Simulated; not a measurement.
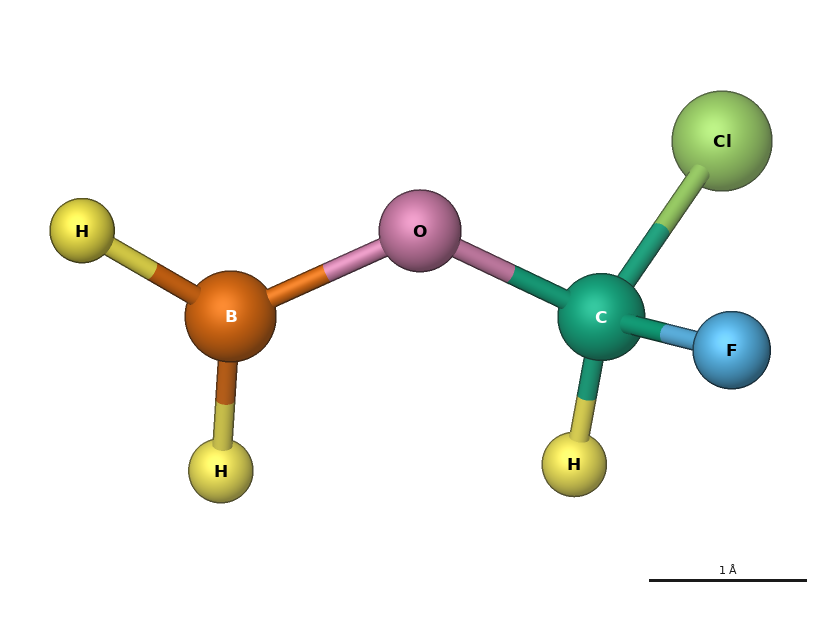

Every bond is drawn as one stick, whatever its order.

Identify the structure.

It has 8 atoms: 1 carbon, 3 hydrogen, 1 boron, 1 chlorine, 1 fluorine and 1 oxygen (CH3BClFO). SMILES: `BO[C@H](F)Cl`. It has no ring. Among its groups: C–F bond, C–Cl bond, B–H bond. This geometry has C1 symmetry. Coordination: 1 B trigonal planar; 1 O bent; 1 C tetrahedral.

The parts below concern this one geometry. Atoms keep their numbers from picture to picture. The geometry was computed by an optimisation with PBE0-D4/def2-TZVP.

### Dipole moment

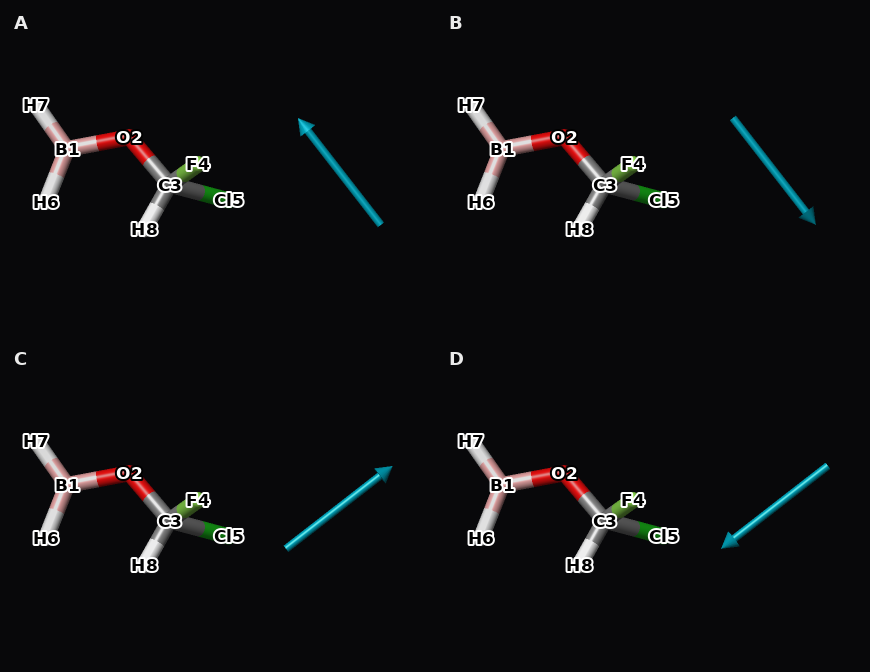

The same molecule four times, each with an arrow. Level of theory: RKS PBE-D4/def2-TZVPP.

Question: Which arrow points along the dipole moment, from the negative to the positive end?

Answer: D. The dipole moment is 1.52 D; it points from the side of Cl5 to the side of H6 (the outermost atoms at the two ends).

### Charges

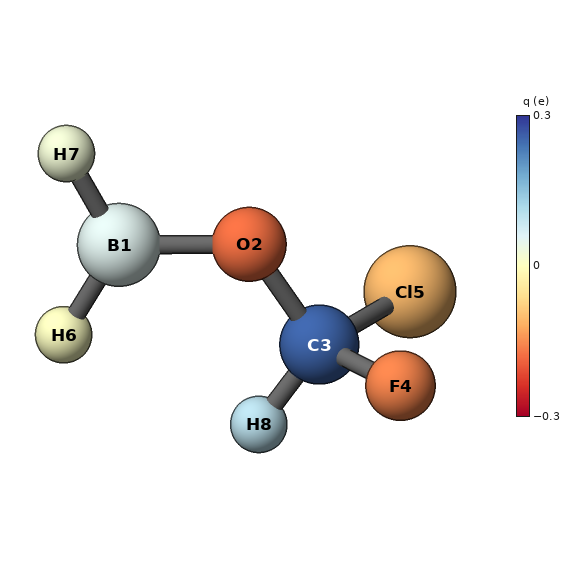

Atoms are coloured by their Mulliken charges. Properties computed with RKS PBE0-D4/def2-TZVP.

Question: Which atom carries the highest charge (most positive or least negative)?

Answer: C3 (0.25 e).

Question: And the lowest?

Answer: O2 (−0.17 e).

Give the Mulliken charges atom by atom.

```
atom  value (e)
  B1       0.05
  O2      −0.17
  C3       0.25
  F4      −0.16
 Cl5      −0.10
  H6       0.00
  H7       0.02
  H8       0.10
```

### Thermal motion

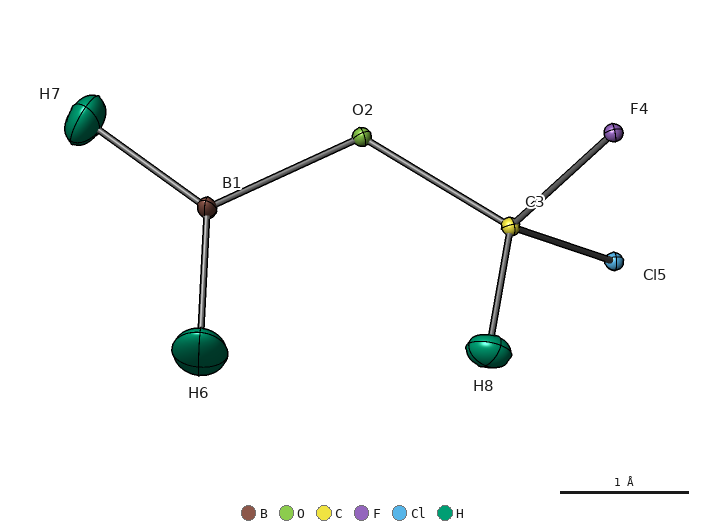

Displacement ellipsoids at the 50 % level, from the internal vibrations of the free molecule (harmonic, no overall translation or rotation; no half-axis is drawn under 0.075 Å). Vibrations computed with RKS PBE0-D4/def2-TZVP. Temperature: 0 K (zero-point motion alone).

List U_eq and the three principal root-mean-square amplitudes for each kind of atom.

```
atom  U_eq (Å²)   rms amplitudes (Å)
  B1     0.0041  0.029, 0.044, 0.097
  O2     0.0023  0.032, 0.039, 0.066
  C3     0.0017  0.036, 0.039, 0.046
  F4     0.0013  0.020, 0.037, 0.047
 Cl5    0.00064  0.010, 0.022, 0.036
  H6     0.0341  0.082, 0.142, 0.275
  H7     0.0207  0.087, 0.133, 0.192
  H8     0.0116  0.080, 0.117, 0.121
```

Mulliken values depend strongly on the basis set and can even reverse the polarity of a bond.

Wall times with 8 atoms in the input: PBE-D4/def2-TZVPP single point, 3.5 s; PBE0-D4/def2-TZVP relaxation, 54 s; PBE0-D4/def2-TZVP vibrational analysis, 2.7 min. They ran on 2 threads of Arm Neoverse V1. Launch command: `dft run in.yaml --threads 2 --pin off --events-out ev --progress --plain --max-ram 4352MiB`. Each time covers all that its run computed. The hosts were shared, so the times are rough. The program was a development build.
